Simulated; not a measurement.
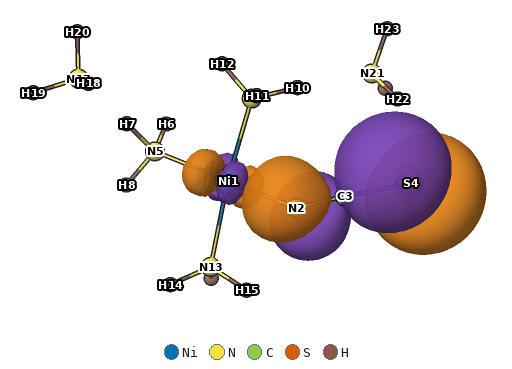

The picture shows: CH$_{9}$N$_{4}$NiS···NH$_{3}$···NH$_{3}$ (charge +1). The HOMO at ±0.08 Å⁻³ᐟ² (orange and purple are the two phases), seen across its widest extent.

Geometry: PBE-D4/def2-SVP.

Method: RKS PBE0-D4/def2-TZVP.

```xyz
24

Ni   -0.8546   -0.0195    0.1127
N    -0.9793   -0.8825    1.7240
C    -0.4485   -1.5595    2.5731
S     0.2067   -2.4660    3.7250
N    -0.7108    0.9280   -1.5699
H    -0.2932    0.3361   -2.3070
H    -0.0781    1.7916   -1.4824
H    -1.5984    1.2642   -1.9731
N     1.0407   -0.2167    0.2200
H     1.3307   -1.2717    0.2787
H     1.3598    0.1915    1.1131
H     1.5998    0.2318   -0.5205
N    -2.8074    0.0607    0.1186
H    -3.2215    1.0056    0.1562
H    -3.0646   -0.4145    1.0003
H    -3.2798   -0.4457   -0.6469
N     0.9513    3.2570   -1.3323
H     1.1231    3.5550   -0.3605
H     0.4819    4.0608   -1.7762
H     1.8823    3.2217   -1.7739
N     1.7807   -2.8760    0.5870
H     1.4966   -3.0495    1.5693
H     2.7830   -3.1067    0.5352
H     1.2995   -3.5957    0.0293
```

Describe this orbital and give its energy.

Answer. By Hirshfeld shares it lies mainly on S4 (about 60 %), N2 (about 20 %), C3 (about 10 %) and Ni1 (about 5 %). Its energy is −9.20 eV.

Timing: the PBE0-D4/def2-TZVP single point behind this (24 atoms in its input) took 20 s of wall time on 4 threads of Arm Neoverse V1. Command: `dft run in.yaml --threads 4 --pin off --events-out ev --progress --plain --max-ram 9574MiB`. The host was shared, and the program was a development build.
